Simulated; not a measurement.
# CH6ClNSi: what the fields show

Input file:

```
crystal:
  periodic: [false, false, false]
  atoms:
    - { symbol: Si, position_ang: [-0.8279, -0.3885, -0.4938] }
    - { symbol: C, position_ang: [1.1511, 0.3828, -0.0259] }
    - { symbol: "N", position_ang: [-1.1802, 0.1775, 1.0207] }
    - { symbol: H, position_ang: [0.1149, 0.5191, 0.9048] }
    - { symbol: H, position_ang: [-1.1275, 0.1344, -1.8218] }
    - { symbol: Cl, position_ang: [-0.7439, -2.3981, -0.8306] }
    - { symbol: H, position_ang: [1.2721, 1.375, -0.4483] }
    - { symbol: H, position_ang: [1.6282, -0.3149, -0.7084] }
    - { symbol: H, position_ang: [1.7656, 0.3012, 0.8737] }
    - { symbol: H, position_ang: [-2.0525, 0.2115, 1.5297] }
basis:
  gaussian: { orbitals: def2-SVP }
hamiltonian:
  xc: pbe
  dispersion: d4
relax:
  f_tol: 0.15
  max_steps: 25
  restrain:
    - { distance: [3, 1], at: 2.37, k: 30.0 }
    - { distance: [0, 1], at: 1.87, k: 30.0 }
    - { distance: [3, 2], at: 1.02, k: 30.0 }
output:
  orbitals: {}
```

Run with:

```sh
dft run input.yaml --threads 2 --pin off --max-ram 3072MiB --backend cpu --events-out ev --progress --plain --runs-dir out
```

The fields are those of the run's last geometry, not of the input's.

Not at a stationary point (largest force 0.7 eV/Å).

All numbers below come from an electronic-structure code, RKS PBE-D4/def2-SVP.

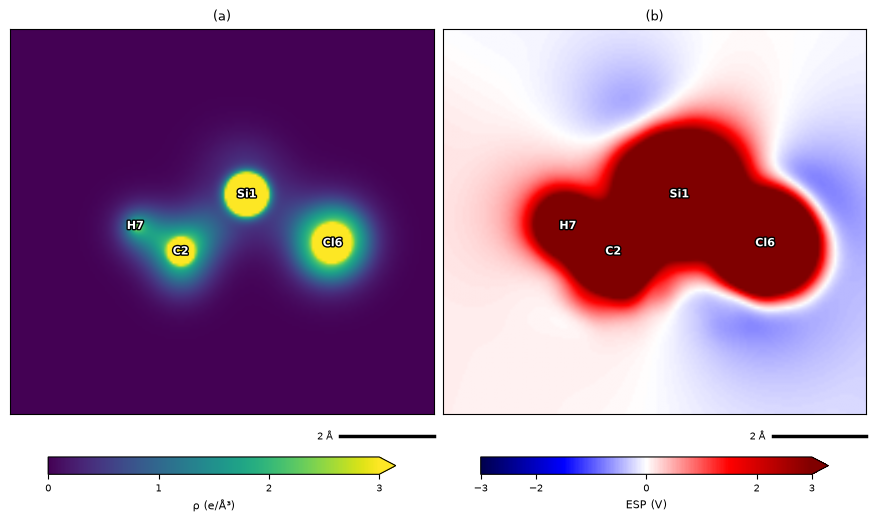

Figure 1. (a) electron density; (b) molecular electrostatic potential on the plane of atoms C2, Si1 and Cl6.

**Interpret the plot.**

- The section cuts through Si, C, Cl and H sites.
- C–Si (1.87 Å): ρ is about 0.96 e/Å³ halfway.
- Si–Cl (2.10 Å): ρ at the midpoint is about 0.79 e/Å³.
- C–H (1.11 Å): the density is about 1.8 e/Å³ at the midpoint.
- In this plane, outside the dense part of the molecule, the potential is most negative (−0.7 V) near Cl6.

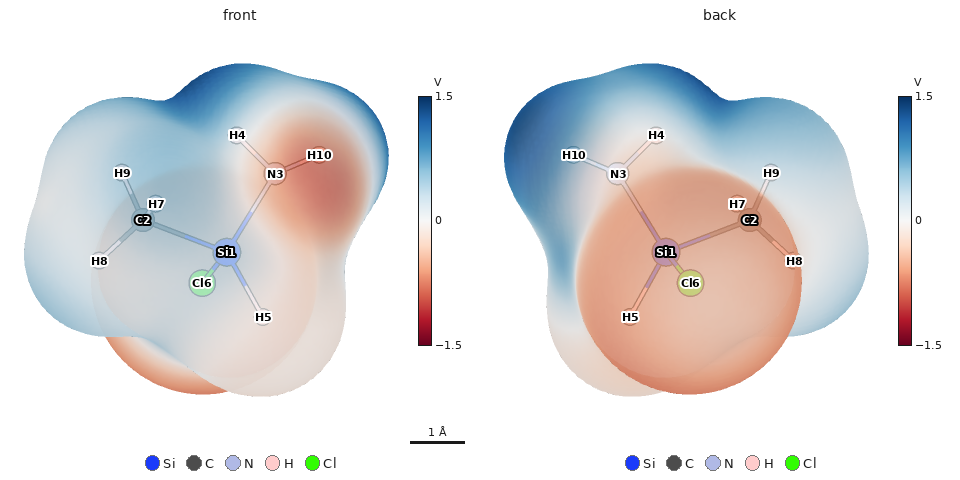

Figure 2. The electrostatic potential painted on the density surface at 0.001 e/bohr³, seen from the front and from behind; red is negative and blue positive.

**Which sites attract a positive test charge, and which a negative one?**

A positive charge is drawn to the negative regions and a negative charge to the positive ones. The most negative region (about −0.8 V) lies over N3, the most positive (about +1.3 V) over H4 and H10.

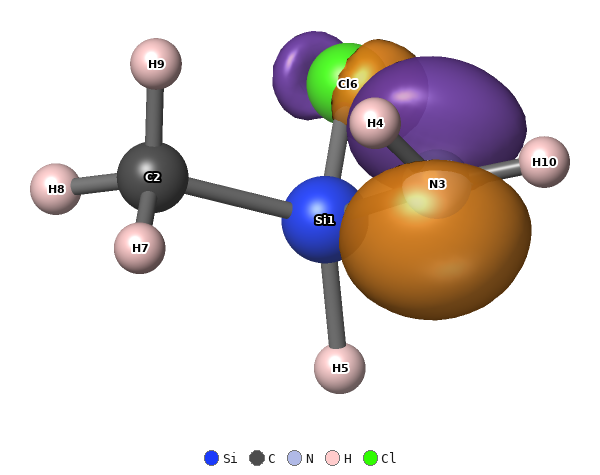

Figure 3. The HOMO at ±0.2 Å⁻³ᐟ² (orange and purple are the two phases), seen from one side.

**Describe this orbital and give its energy.**

Its weight (Hirshfeld) is mainly on N3 (about 65 %) and Cl6 (about 10 %). Its energy is −6.07 eV.

The PBE-D4/def2-SVP relaxation behind this (10 atoms in its input) took 7.1 s on 2 threads of AMD EPYC 9R45 (Zen 5), with a peak memory of 0.16 GiB. The host was shared, so the time is rough. The program was a development build.
